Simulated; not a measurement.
**C2H6O2S2W (WO2(SMe)2) (charge −1, doublet): density, localisation and related maps**

Input file:

```
crystal:
  periodic: [false, false, false]
  atoms:
    - {symbol: W, position_ang: [0.192328, -0.976799, 1.813072]}
    - {symbol: O, position_ang: [-0.970845, -2.161669, 2.374899]}
    - {symbol: O, position_ang: [1.531565, -0.689374, 2.907232]}
    - {symbol: S, position_ang: [-0.828644, 1.119319, 1.187416]}
    - {symbol: C, position_ang: [0.278207, 1.971236, -0.012200]}
    - {symbol: H, position_ang: [0.681437, 1.258221, -0.745064]}
    - {symbol: H, position_ang: [1.119119, 2.436907, 0.520878]}
    - {symbol: H, position_ang: [-0.297124, 2.755282, -0.528662]}
    - {symbol: S, position_ang: [0.910176, -1.527968, -0.425027]}
    - {symbol: C, position_ang: [-0.448812, -1.105313, -1.593458]}
    - {symbol: H, position_ang: [-0.902896, -0.139678, -1.329528]}
    - {symbol: H, position_ang: [-1.228136, -1.879636, -1.556104]}
    - {symbol: H, position_ang: [-0.036373, -1.060539, -2.613465]}
basis:
  gaussian: {orbitals: def2-TZVPD, initial_orbitals: start.molden}
total_charge: -1
magnetization: {spin_polarized: true, initial_magnetization: 1}
hamiltonian: {xc: pbe0, dispersion: d4}
scf: {omitted_lower_state_checks: [starts]}
output: {orbitals: {seedname: orbitals}}
```

Launched as:

```sh
dft run in.yaml --threads 2 --pin off --events-out ev --progress --plain --max-ram 32768MiB --backend cuda --devices 0, --max-vram 18GiB
```

Geometry: r2SCAN-D4/def2-SVPD; core potentials replace the inner electrons of W.

Theory: UKS PBE0-D4/def2-TZVPD.

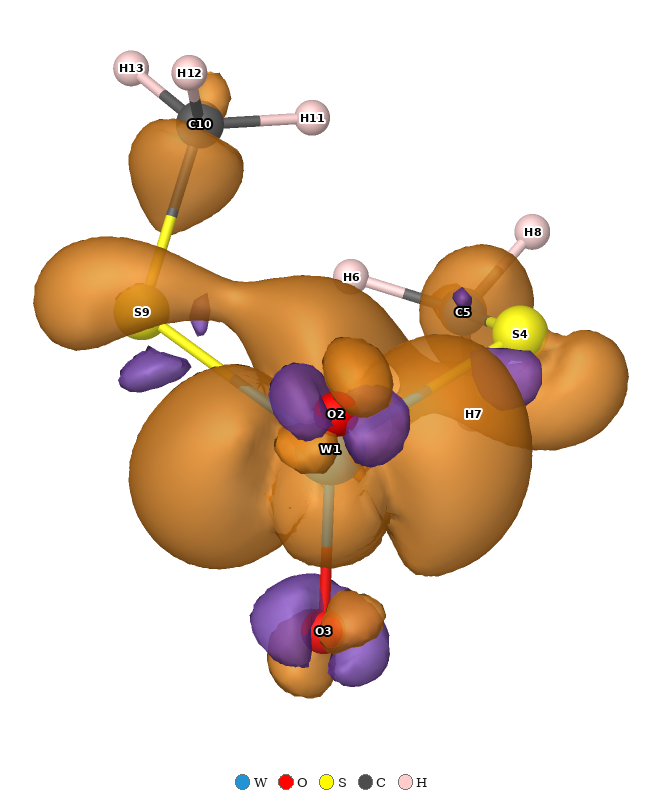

Figure 1. Isosurfaces of the spin density at +0.015 (orange) and −0.015 e/Å³ (purple), seen at an oblique angle.

Question: Describe the spin distribution.

Answer: The unpaired spin (1 electron) lies mostly on W1 (about 0.7), S4 (about 0.1) and S9 (about 0.1), in electrons by Hirshfeld's partition.

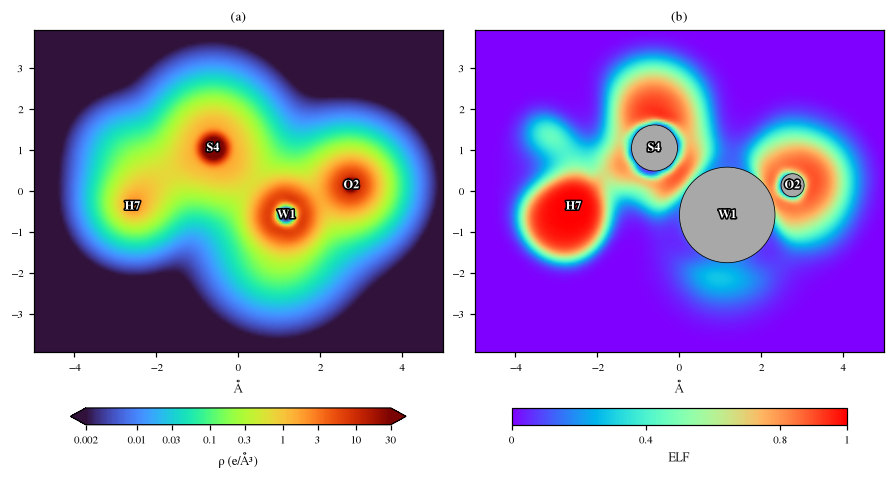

Figure 2. (a) electron density; (b) ELF on the plane of atoms O2, W1 and S4. Grey discs cover the atomic cores in the ELF map.

Question: Describe what can be read from this map.

Answer: Atoms in the plane: W, O, S and H.
W–O (1.75 Å): ρ is about 1.6 e/Å³ halfway; the ELF peaks at about 0.80 in the valence shell of O, 0.5 Å from its nucleus, and drops to about 0.35 between the two atoms.
W–S (2.41 Å): ρ is about 0.62 e/Å³ halfway; the ELF peaks at about 0.90 in the valence shell of S, 0.9 Å from its nucleus, and is about 0.50 at the midpoint.

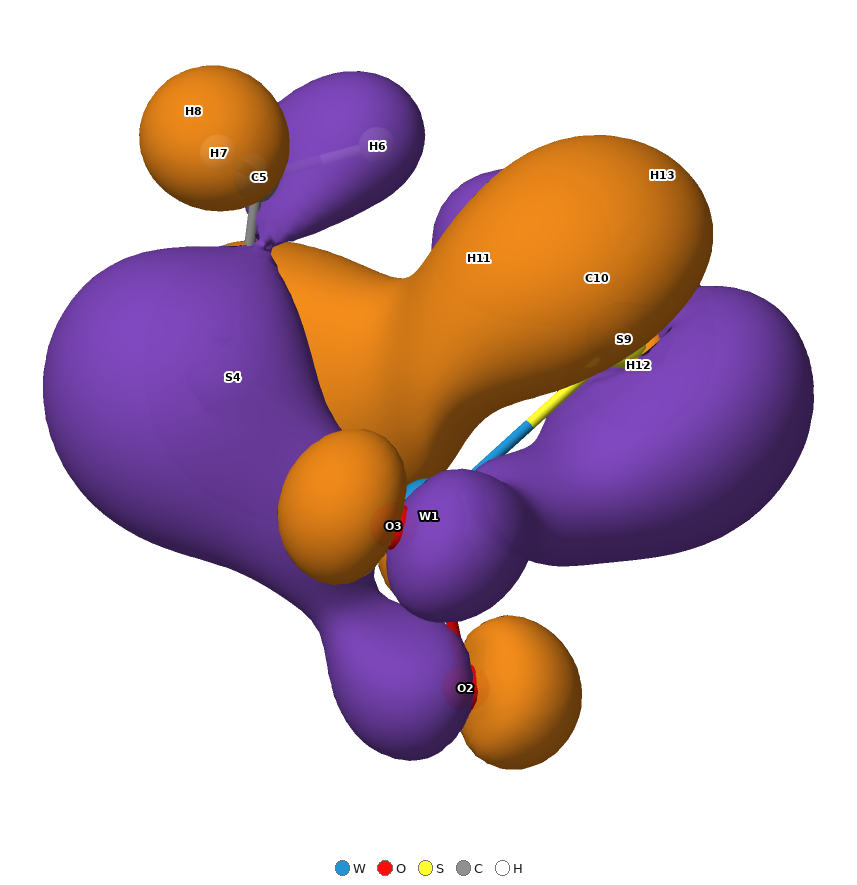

Figure 3. The HOMO−1 (β) at ±0.06 Å⁻³ᐟ² (orange and purple are the two phases), seen at a tilt.

Question: What is the character of this orbital?

Answer: By Hirshfeld shares it lies mainly on S4 (about 35 %), S9 (about 35 %) and W1 (about 10 %). Its energy is −2.97 eV.

Timing: the PBE0-D4/def2-TZVPD single point behind this (13 atoms in its input) took 2.8 s of wall time on one NVIDIA H100 GPU, with 2 threads of AMD EPYC 7R13. The host and GPU were shared, and the program was a development build.
